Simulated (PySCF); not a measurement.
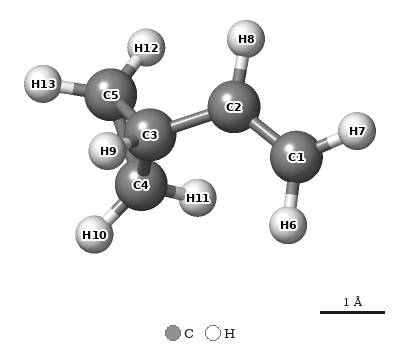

C$_{5}$H$_{8}$, before the relaxation. Style: ball-and-stick. Shown at a tilt.

The start comes from MMFF94s.

The calculation used PBE0-D3(BJ)/def2-SVP geometry optimisation, gas phase in PySCF 2.14.0, density-fitted response routines.

```xyz
13

C     1.9602   -0.0739    0.7412
C     1.1433    0.1271   -0.3008
C    -0.2457    0.5828   -0.2193
C    -1.2866   -0.3415    0.3560
C    -1.2709   -0.0582   -1.1176
H     1.6224    0.0885    1.7596
H     2.9820   -0.4069    0.5924
H     1.5404   -0.0454   -1.3000
H    -0.3602    1.6449   -0.0230
H    -2.0786    0.0989    0.9509
H    -0.9872   -1.3305    0.6845
H    -0.9651   -0.8592   -1.7812
H    -2.0540    0.5733   -1.5215
```

### Predict the outcome.

The largest move after the best rigid fit is that of H6, 1.09 Å. Largest moves by element: H 1.09 Å, C 0.36 Å. Near-neighbour distances that change, for instance: C2–C3 1.464 → 1.482 Å, C1–H6 1.085 → 1.094 Å, C2–H8 1.089 → 1.098 Å, C3–C4 1.506 → 1.498 Å. Among the angles between lasting bonds that change: C2–C3–C4 119.1° → 122.6°, C5–C3–H9 116.9° → 114.4°, C3–C5–H12 119.2° → 117.0°. Among other motions, torsion angles change about C2–C3 by about 55°. Over 11 geometry steps the energy falls by 0.134 eV. Largest force component: 1 eV/Å at the start, 0.0042 eV/Å at the end. The run took of the order of 30 core-seconds on a shared host.

History of the run:

```
step  E − E(0), eV  largest force component, eV/Å
   0        0.0000                         1.0479
   1       -0.0521                         0.2066
   2       -0.0609                         0.0934
   3       -0.0694                         0.2630
   4       -0.0836                         0.2212
   5       -0.0998                         0.6131
   6       -0.1211                         0.2543
   7       -0.1287                         0.1488
   8       -0.1333                         0.0785
   9       -0.1339                         0.0668
  10       -0.1342                         0.0251
  11       -0.1342                         0.0042
```

Final geometry:

```xyz
13

C     1.8362   -0.3732    0.5805
C     1.1867    0.4197   -0.2743
C    -0.2710    0.6874   -0.2929
C    -1.2538   -0.1455    0.4713
C    -1.2061   -0.2490   -1.0222
H     1.3200   -0.8903    1.3948
H     2.9144   -0.5311    0.4986
H     1.7607    0.9261   -1.0608
H    -0.5224    1.7495   -0.3963
H    -2.1034    0.3643    0.9326
H    -0.8749   -0.9908    1.0511
H    -0.7662   -1.1528   -1.4527
H    -2.0201    0.1857   -1.6085
```

After the run, drawn alike:

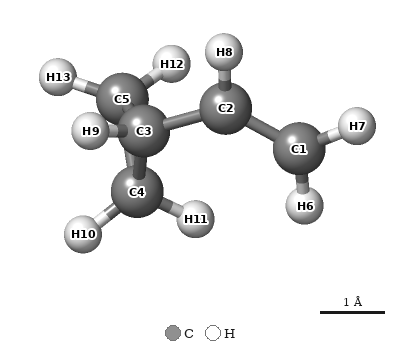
